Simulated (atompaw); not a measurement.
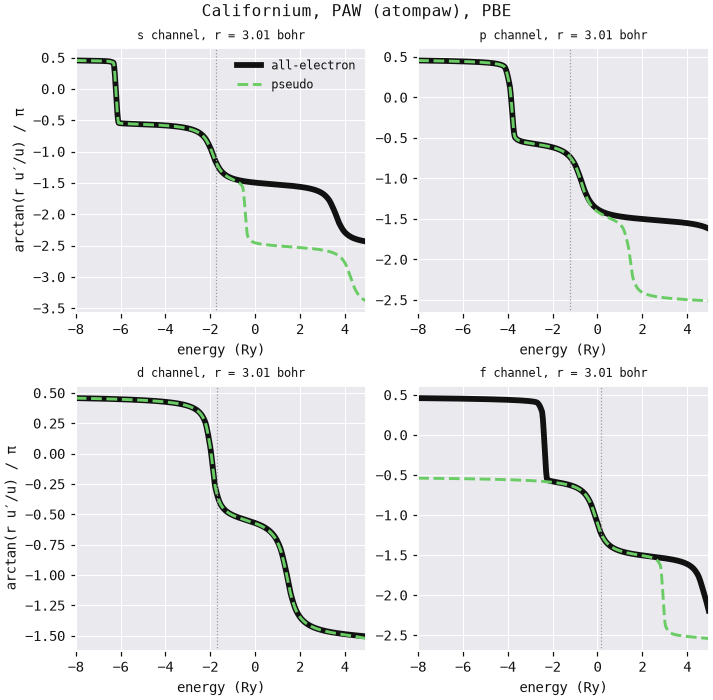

Unwrapped phase arctan(r u′/u) in units of π against energy, all-electron (solid) and pseudo (dashed); the pseudo phase is matched to the all-electron one at the reference energy. Here u = r R(r). A near-vertical step is a level narrower than the spacing of the points behind the curves. The dotted line marks the reference energy of the channel.

Input of atompaw 4.2.0.5:

```
Cf 98
GGA-PBE scalarrelativistic loggrid 2001 logderivrange -8 5 326
7 7 6 5 0 0
7 0 0
7 1 0
6 2 0
5 3 9
0 0 0
c
c
c
c
c
v
v
c
c
c
c
v
v
c
c
c
v
c
c
3
3.00 2.54 2.85 2.80
n
n
y
2.1
n
y
0.15
y
0.9
n
custom rrkj gramschmidtortho besselshape
4 0 vpsmatchnc
1.85
3.00
2.65
3.00
3.00
3.00
2.90
2.90
```

Launched with:
```bash
atompaw < Cf.input > Cf.log
```

Functional and relativity: PBE, scalar-relativistic.

**How far from the reference energy is each channel transferable, at a tolerance of 0.05 rad?**

s: up to about -1.0 Ry; p: up to about -0.7 Ry; d: up to about 4.9 Ry; f: between about -2.2 and 2.5 Ry.

**Does the potential have spurious states?**

Going away from the reference energies, the phases part by more than π/2 in: s at about -0.4 Ry (above its reference energy, pseudo phase lower); p at about 1.5 Ry (above its reference energy, pseudo phase lower); f at about 2.9 Ry (above its reference energy, pseudo phase lower); f at about -2.4 Ry (below its reference energy, pseudo phase lower, at the 5f core level, which only the all-electron atom has). Such a step is either a state that only one of the two atoms has or an ordinary level shifted in energy. The separate test gives: no ghost state below the valence levels in the s, p, d, f channels.

The atompaw run behind this took 8.2 s of wall time on one thread (processor not recorded).
